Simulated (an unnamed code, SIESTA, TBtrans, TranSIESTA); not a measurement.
# Transport through 4 layers of LiF(001) between Al(100) leads (relaxed at zero bias, lead layers held), part 3 of 6

Aim: how much does the transmission of 4 layers of LiF(001) between Al(100) leads (relaxed at zero bias, lead layers held) hang on the level of theory, and what does each level cost? The current runs along the third cell vector; the first and last atoms are layers of the leads.

SIESTA 5.4.2, the unnamed code, TranSIESTA 5.4.2 and TBtrans 5.4.2; PBE, numerical atomic orbitals (DZP), PseudoDojo norm-conserving files converted to PSML; other levels are named step by step (the session's first sound run).

So far. Step 3 (The same cell by plane waves): The transmission at the Fermi level is 2.5e-6. Step 4 (Bulk run of the lead): SIESTA lists orbital radii in bohr. The longest on the lead's atoms, 7.97 bohr, is 4.22 Å, so two such orbitals overlap up to 8.43 Å; the nearest atoms of layers two apart are 10.30 Å apart. The projectors of the pseudopotentials let the Hamiltonian reach a little farther than the overlap.

**5. The junction at zero bias, case PBE, DZP**

This step: PBE, numerical atomic orbitals (DZP), PseudoDojo norm-conserving files converted to PSML; open system by non-equilibrium Green functions (TranSIESTA 5.4.2).

System of this step: 4 layers of LiF(001) between Al(100) leads as built, then relaxed. The cell holds 20 atoms: 12 Al, 4 F and 4 Li. Its edges and angles: a = 2.857 Å, b = 2.857 Å, c = 33.510 Å, α = 90.0°, β = 90.0°, γ = 90.0°. Regions: left electrode layer, 4 atoms (4 Al); scattering region, 12 atoms (4 Al, 4 F and 4 Li); right electrode layer, 4 atoms (4 Al). The structure's axis is c.

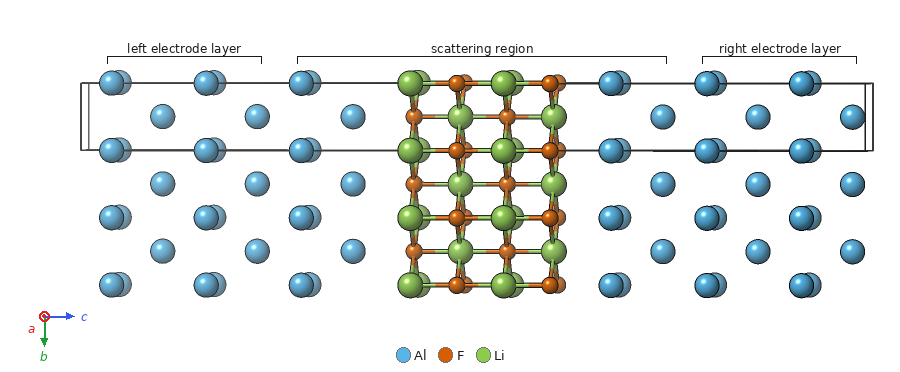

The cell of this step (aluminium blue, fluorine orange, lithium green). 1×3×1 cells are drawn. Some periodic images of atoms are drawn too.

Now the junction itself. A periodic cycle gives a start, then the density is found from Green functions with open boundaries, summed on a complex contour that starts below the deepest valence shell.

DEV.fdf

```
SystemLabel DEV
NumberOfAtoms 20
NumberOfSpecies 3
%block ChemicalSpeciesLabel
  1 13 Al
  2 9 F
  3 3 Li
%endblock ChemicalSpeciesLabel
LatticeConstant 1.0 Ang
%block LatticeVectors
  2.856711 0.000000 0.000000
  0.000000 2.856711 0.000000
  0.000000 0.000000 33.510000
%endblock LatticeVectors
AtomicCoordinatesFormat Ang
%block AtomicCoordinatesAndAtomicSpecies
  0.000000 0.000000 1.010000 1
  1.428356 1.428356 3.030000 1
  0.000000 0.000000 5.050000 1
  1.428356 1.428356 7.070000 1
  0.000000 0.000000 9.111766 1
  1.428356 1.428356 11.163682 1
  1.428356 1.428356 13.774995 2
  0.000000 0.000000 13.769407 3
  0.000000 0.000000 15.753751 2
  1.428356 1.428356 15.754426 3
  1.428356 1.428356 17.756246 2
  0.000000 0.000000 17.755576 3
  0.000000 0.000000 19.735005 2
  1.428356 1.428356 19.740593 3
  0.000000 0.000000 22.346331 1
  1.428356 1.428356 24.398243 1
  0.000000 0.000000 26.440000 1
  1.428356 1.428356 28.460000 1
  0.000000 0.000000 30.480000 1
  1.428356 1.428356 32.500000 1
%endblock AtomicCoordinatesAndAtomicSpecies
XC.Functional GGA
XC.Authors PBE
PAO.BasisSize DZP
PAO.EnergyShift 0.01 Ry
PAO.SplitNorm 0.15
Mesh.Cutoff 300 Ry
ElectronicTemperature 300 K
Spin non-polarized
MaxSCFIterations 200
SCF.MustConverge true
SCF.DM.Tolerance 0.002
SCF.H.Tolerance 0.03 eV
TS.SCF.DM.Tolerance 0.0001
TS.SCF.H.Tolerance 2.205e-04 Ry
SCF.Mixer.Method Pulay
SCF.Mixer.Weight 0.05
SCF.Mixer.History 10
WriteMullikenPop 1
PAO.Polarization.NonPerturbative true
%block kgrid.MonkhorstPack
  10 0 0 0.0
  0 10 0 0.0
  0 0 2 0.0
%endblock kgrid.MonkhorstPack
%block TS.Elecs
  Left
  Right
%endblock TS.Elecs
%block TS.Elec.Left
  HS ELEC.TSHS
  DM-init bulk
  chemical-potential Left
  semi-inf-direction -A3
  electrode-position 1
  bulk true
  Eta 0.0001 eV
  Out-of-core true
  tbt.Out-of-core false
%endblock TS.Elec.Left
%block TS.Elec.Right
  HS ELEC.TSHS
  DM-init bulk
  chemical-potential Right
  semi-inf-direction +A3
  electrode-position end -1
  bulk true
  Eta 0.0001 eV
  Out-of-core true
  tbt.Out-of-core false
%endblock TS.Elec.Right
%block TS.ChemPots
  Left
  Right
%endblock TS.ChemPots
%block TS.ChemPot.Left
  mu V/2
  contour.eq
    begin
      C-Left
      T-Left
    end
%endblock TS.ChemPot.Left
%block TS.Contour.C-Left
  part circle
  from -70.0 eV + V/2 to -10 kT + V/2
  points 40
  method g-legendre
%endblock TS.Contour.C-Left
%block TS.Contour.T-Left
  part tail
  from prev to inf
  points 10
  method g-fermi
%endblock TS.Contour.T-Left
%block TS.ChemPot.Right
  mu -V/2
  contour.eq
    begin
      C-Right
      T-Right
    end
%endblock TS.ChemPot.Right
%block TS.Contour.C-Right
  part circle
  from -70.0 eV - V/2 to -10 kT - V/2
  points 40
  method g-legendre
%endblock TS.Contour.C-Right
%block TS.Contour.T-Right
  part tail
  from prev to inf
  points 10
  method g-fermi
%endblock TS.Contour.T-Right
TS.Elecs.Neglect.Principal true
TS.Contours.Eq.Pole 2.5 eV
%block TS.Contours.nEq
  neq
%endblock TS.Contours.nEq
%block TS.Contour.nEq.neq
  part line
  from -|V|/2 - 5 kT to |V|/2 + 5 kT
  delta 0.02 eV
  method mid-rule
%endblock TS.Contour.nEq.neq
Diag.ParallelOverK true
SaveElectrostaticPotential true
DM.UseSaveDM true
SolutionMethod transiesta
TS.Voltage 0 eV
TS.SCF.dQ.Converge false
TS.Contours.nEq.Eta 0.005 eV
```

On the command line:

```console
$ OMP_NUM_THREADS=1 mpirun -n 4 siesta DEV.fdf > dzp.scf0.out
```

Log:

```text
[set-up: chosen lines alone; mixer, timer, moment and ruler lines and repeats of a warning are left out throughout]
                           *  WELCOME TO SIESTA  *
reinit: Reading from file DEV.fdf
reinit: System Label: DEV
Semicore shell(s) with  2 electrons included in the valence for Li
# WARNING: This information might be incomplete!
siesta: System type = bulk
initatomlists: Number of atoms, orbitals, and projectors:     20   232   300
redata: Spin configuration                          = none
redata: Mesh Cutoff                                 =   300.0000 Ry
redata: Max. number of SCF Iter                     =      200
Total number of electrons:    76.000000
siesta: k-grid: Number of k-points = 116
Electrode: Left has very few k-points in the semi-infinite direction, at least 20 is recommended.
ts: Voltage                                         =    0.0000 Volts
ts: Electronic temperature                          =  300.000000 K
ts: Solution method                                 =    BTD
ts:           >> Electrodes <<
ts: >> Left
ts:   Semi-infinite direction for electrode         = negative wrt. E3
ts:   Chemical shift                                =    0.000000 eV
ts:   Electronic temperature                        =  300.000000 K
ts:   Bulk H, S in electrode region                 =    T
ts: >> Right
ts:   Semi-infinite direction for electrode         = positive wrt. E3
ts:   Chemical shift                                =    0.000000 eV
ts:   Electronic temperature                        =  300.000000 K
ts:   Bulk H, S in electrode region                 =    T
ts:            >> Residual contour <<
ts:    Number of poles                              =   16
ts:          >> Equilibrium contour <<
 Left principal cell is perfect!
 Right principal cell is perfect!
Attempting to read DM, EDM from TSDE file... Failed...
Attempting to read DM from file... Failed...
transiesta: Initialization run using siesta
InitMesh: MESH = 30 x 30 x 360 = 324000
InitMesh: Mesh cutoff (required, used) =   300.000   304.798 Ry
[...]
iscf     Eharris(eV)        E_KS(eV)     FreeEng(eV)     dDmax    Ef(eV) dHmax(eV)
   scf:    1    -4184.867542    -4230.078251    -4230.090715  1.267537 -4.550415 29.982636
   scf:    2    -4196.265964    -4222.794037    -4222.801733  0.051117 -4.286394 46.596354
   scf:    3    -4229.929346    -4232.662705    -4232.673851  0.034318 -4.608680 14.919689
   scf:    4    -4232.612675    -4232.698784    -4232.710628  0.010576 -4.607102 16.779445
   scf:    5    -4233.755422    -4233.513831    -4233.526140  0.024758 -4.546166  2.307032
   scf:    6    -4233.620900    -4233.601288    -4233.613634  0.018810 -4.646144  1.289025
   scf:    7    -4233.614244    -4233.612134    -4233.624468  0.001868 -4.650820  0.484121
   scf:    8    -4233.547331    -4233.606718    -4233.618808  0.012424 -4.669629  1.170122
   scf:    9    -4233.641960    -4233.629517    -4233.641618  0.002880 -4.673410  0.415225
   scf:   10    -4233.496791    -4233.586499    -4233.598454  0.005843 -4.687884  2.911561
   scf:   11    -4233.654287    -4233.633073    -4233.645001  0.010391 -4.726062  1.140494
   scf:   12    -4233.633412    -4233.636690    -4233.648615  0.003549 -4.736890  0.277098
   scf:   13    -4233.636331    -4233.637564    -4233.649487  0.004307 -4.747726  0.426878
   scf:   14    -4233.638414    -4233.638294    -4233.650213  0.002095 -4.756606  0.042606
   scf:   15    -4233.638309    -4233.638301    -4233.650223  0.000144 -4.757015  0.035225
   scf:   16    -4233.638328    -4233.638320    -4233.650253  0.000755 -4.758916  0.010979
SCF Convergence by DM+H criterion
max |DM_out - DM_in|         :     0.0007547723
max |H_out - H_in|      (eV) :     0.0109785519
SCF cycle converged after 16 iterations
[...]
*  WELCOME TO TRANSIESTA  *
[...]
transiesta: Initializing bulk DM in electrodes.
[...]
transiesta: Charge distribution, target =     76.00000
Total charge                  [Q]  :     75.97929
Device                        [D]  :     51.20106
Left                          [E1] :    10.99007
Left                 / device [C1] :     0.89408
Right                         [E2] :    10.99007
Right                / device [C2] :     0.89408
Other                         [O]  :      1.00993
Excess charge                [dQ]  : -2.07119E-02
ts-q:         D        E1        C1        E2        C2         dQ
ts-q:    51.073    10.990     0.994    10.990     1.001  0.576E-01
[...]
iscf     Eharris(eV)        E_KS(eV)     FreeEng(eV)     dDmax    Ef(eV) dHmax(eV)
ts-scf:    1    -4495.108361    -4494.081645    -4494.081645  0.068770 -4.758916  2.617235
ts-q:    51.311    10.990     1.110    10.990     0.823  0.234E+00
ts-scf:    2    -4485.953544    -4492.020013    -4492.020013  0.096313 -4.758916 19.401940
ts-q:    51.304    10.990     0.229    10.990     1.130 -0.347E+00
ts-scf:    3    -4402.971165    -4466.826264    -4466.826264  0.251149 -4.758916 44.426561
ts-q:    51.091    10.990     0.639    10.990     0.437 -0.843E+00
[... further lines left out ...]
ts-q:    51.115    10.990     0.962    10.990     0.938  0.444E-02
ts-scf:    8    -4492.989741    -4493.271428    -4493.271428  0.008152 -4.758916  1.447729
ts-q:    51.112    10.990     0.953    10.990     0.936 -0.926E-02
ts-scf:    9    -4493.001367    -4493.134846    -4493.134846  0.005505 -4.758916  1.003538
ts-q:    51.109    10.990     0.905    10.990     0.971 -0.252E-01
ts-scf:   10    -4492.291998    -4492.824689    -4492.824689  0.017341 -4.758916  3.682386
ts-q:    51.115    10.990     0.966    10.990     0.938  0.907E-02
ts-scf:   11    -4493.594214    -4493.357859    -4493.357859  0.014268 -4.758916  1.494315
ts-q:    51.115    10.990     0.948    10.990     0.952  0.456E-02
ts-scf:   12    -4493.261631    -4493.323148    -4493.323148  0.004381 -4.758916  0.267958
ts-q:    51.113    10.990     0.943    10.990     0.950 -0.358E-02
ts-scf:   13    -4493.132068    -4493.226221    -4493.226221  0.001297 -4.758916  0.415672
ts-q:    51.112    10.990     0.945    10.990     0.944 -0.868E-02
ts-scf:   14    -4493.109510    -4493.168158    -4493.168158  0.001367 -4.758916  0.175874
ts-q:    51.114    10.990     0.948    10.990     0.947 -0.832E-03
ts-scf:   15    -4493.348582    -4493.260364    -4493.260364  0.000993 -4.758916  0.030394
ts-q:    51.114    10.990     0.947    10.990     0.947 -0.182E-02
ts-scf:   16    -4493.237926    -4493.248925    -4493.248925  0.000123 -4.758916  0.002346
ts-q:    51.114    10.990     0.947    10.990     0.947 -0.263E-02
ts-scf:   17    -4493.229020    -4493.238792    -4493.238792  0.000190 -4.758916  0.022078
ts-q:    51.114    10.990     0.947    10.990     0.947 -0.127E-02
ts-scf:   18    -4493.269572    -4493.254500    -4493.254500  0.000209 -4.758916  0.019726
ts-q:    51.114    10.990     0.947    10.990     0.947 -0.192E-02
ts-scf:   19    -4493.239666    -4493.246937    -4493.246937  0.000100 -4.758916  0.001756
SCF Convergence by DM+H criterion
max |DM_out - DM_in|         :     0.0000996840
max |H_out - H_in|      (eV) :     0.0017564098
     Q(TS) - Q(dev)          :    -0.0019216778
SCF cycle converged after 19 iterations
[...]
siesta: E_KS(eV) =            -4233.2879
[...]
Max    0.254392    constrained
[...]
Max    0.103951    constrained
[...]
transiesta: Charge distribution, target =     76.00000
Total charge                  [Q]  :     75.99808
Device                        [D]  :     51.11378
Left                          [E1] :    10.99007
Left                 / device [C1] :     0.94712
Right                         [E2] :    10.99007
Right                / device [C2] :     0.94711
Other                         [O]  :      1.00993
Excess charge                [dQ]  : -1.92168E-03
[...]
siesta: Final energy (eV):
siesta:  Band Struct. =   -1233.218771
siesta:       Kinetic =    2621.290044
siesta:       Hartree =   14476.758031
siesta:         Edftu =       0.000000
siesta:       Eso     =       0.000000
siesta:    Ext. field =       0.000000
siesta:         Exch. =   -1050.468124
siesta:         Corr. =     -95.020566
siesta:     Bulk bias =       0.000000
siesta:   Exch.-corr. =   -1145.488690
siesta:  Ion-electron =  -31535.650553
siesta:       Ion-ion =   11349.803260
siesta:       Ekinion =       0.000000
siesta: D3 dispersion =       0.000000
siesta:         Total =   -4233.287908
ts:         E-dN  =       0.000000
ts:     Band Stru =   -1020.360131
ts:       Kinetic =    2444.100368
ts:      Ion-elec =  -31618.419905
ts:         Total =   -4493.246937
siesta:         Fermi =      -4.758916
siesta: Atomic forces (eV/Ang):
siesta:      1    0.000001    0.000001    0.001546
siesta:      2   -0.000008   -0.000007    0.014398
siesta:      3    0.000001    0.000008   -0.087351
siesta:      4    0.000000   -0.000012   -0.254392
siesta:      5    0.000001    0.000003    0.103951
siesta:      6   -0.000001   -0.000001   -0.013017
siesta:      7   -0.000001   -0.000004    0.036724
siesta:      8    0.000000    0.000004    0.024748
siesta:      9    0.000001    0.000000    0.041752
siesta:     10   -0.000001    0.000000    0.031150
siesta:     11   -0.000001   -0.000002   -0.041693
siesta:     12    0.000001    0.000002   -0.031192
siesta:     13    0.000001   -0.000001   -0.036698
siesta:     14   -0.000001    0.000002   -0.024758
siesta:     15    0.000001    0.000000    0.013153
siesta:     16   -0.000001    0.000001   -0.103817
siesta:     17    0.000002   -0.000010    0.254365
siesta:     18   -0.000001    0.000006    0.087329
siesta:     19    0.000001    0.000002   -0.014514
siesta:     20   -0.000001   -0.000001   -0.001671
siesta: ----------------------------------------
siesta:    Tot   -0.000008   -0.000008    0.000011
[...]
WARNING: BASIS_ENTHALPY and BASIS_HARRIS_ENTHALPY files are deprecated. They will be removed in future releases.
[...]
Mulliken Atomic Populations:
Atom #   charge [q] valence [e]  Species
     1    -0.000000    3.000000  Al
     2    -0.000364    3.000364  Al
     3     0.007655    2.992345  Al
     4     0.024114    2.975886  Al
     5    -0.050059    3.050059  Al
     6     0.073630    2.926370  Al
     7    -0.334795    7.334795  F
     8     0.292994    2.707006  Li
     9    -0.396359    7.396359  F
    10     0.384144    2.615856  Li
    11    -0.396359    7.396359  F
    12     0.384144    2.615856  Li
    13    -0.334796    7.334796  F
    14     0.292993    2.707007  Li
    15     0.073628    2.926372  Al
    16    -0.050060    3.050060  Al
    17     0.024122    2.975878  Al
    18     0.007655    2.992345  Al
    19    -0.000364    3.000364  Al
    20     0.000000    3.000000  Al
--------------------
 Total     0.001922
[...]
Job completed
Job completed
```

This step gave:

```
orbitals                         : 232
excess charge of the open region : -0.00192 e
```

The potential energy less E_F, planar mean oscillates, so the rows of the table below give means over windows of 2.05 Å about each position, cut where the curve ends. Its first 14 maxima inside the range that stand out by 2 % of the span (Å: eV): 2.0: -2.24, 4.0: -2.26, 6.1: -2.24, 8.0: -2.29, 10.1: -2.04, 12.7: 1.46, 14.7: 0.813, 16.8: 0.886, 18.7: 0.838, 20.9: 1.42, 23.4: -2.04, 25.4: -2.18, 27.5: -2.24, 29.5: -2.26. Its first 14 minima: 1.0: -12.7, 3.0: -12.7, 5.0: -12.7, 7.1: -12.7, 9.1: -12.7, 11.2: -12.4, 13.8: -12.9, 15.7: -12.8, 17.8: -12.8, 19.8: -12.2, 22.3: -12.4, 24.4: -12.7, 26.5: -12.5, 28.5: -12.7.

Electrostatic, planar mean. Potential energy less E_F, planar mean against z; means over each step:

```
z (Å)  potential energy less E_F, planar mean (eV)
 1.02                                        -7.06
 3.07                                        -7.06
 5.12                                        -7.07
 7.17                                        -7.06
 9.22                                        -7.03
11.28                                        -6.47
13.32                                        -3.76
15.37                                        -4.10
17.42                                        -4.08
19.47                                        -4.06
21.52                                        -3.93
23.57                                        -6.97
25.62                                        -7.10
27.67                                        -7.18
29.72                                        -7.21
31.77                                        -7.17
```

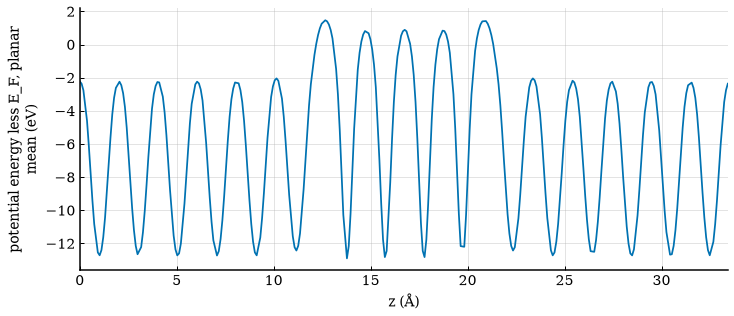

Potential energy less E_F, planar mean against z.

The open region is not held to a fixed charge; it ends 0.0019 electron under neutrality, which is small.

(Part 3 of 6 ends here.)

[Logs are printed without paths, hosts, clocks, repeated set-up lines and the standing remarks that a program may print on its own settings, such as how far it seeks lower states.]

[Hosts, paths, dates, database ids (printed as entryN), source tags and the programs' standing remarks are cut or masked in the printed files.]

[The hand estimate by Mott's formula is printed only where it lies within 25 % of the full integral.]
